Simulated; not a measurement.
# Relaxation around Ag on the C site in C

Ag on the C site in C, a crystal with space group Fd3̄m: neutral, in a supercell of 128 atoms whose total spin moment was set to 1 μB. The atoms were relaxed with PBEsol.

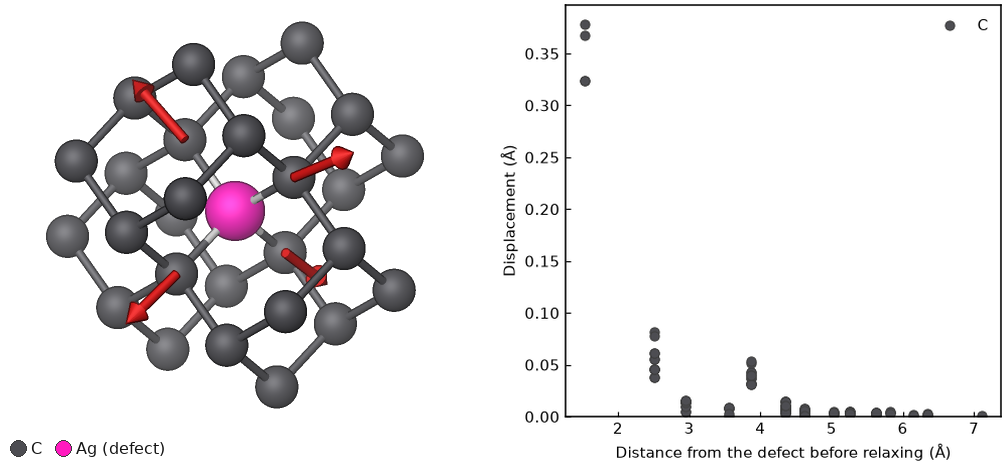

Left: the surroundings of the defect before relaxing, with arrows 4 times as long as the displacements. Right: how far each other atom moves.

The nearest neighbours of the Ag atom are four C. Their distance from it grows from 1.54 to 1.89 Å on average. The largest displacement of another atom is 0.38 Å; beyond 5.0 Å, half the shortest distance between a defect and its periodic image, no atom moves by more than 0.01 Å.

Run time: 12 min on 4 threads of Arm Neoverse V1, shared host (relaxation of atoms, PBEsol, spin-polarised, AgC127, 128 atoms, k-mesh 1×1×1, cutoff 420 eV).
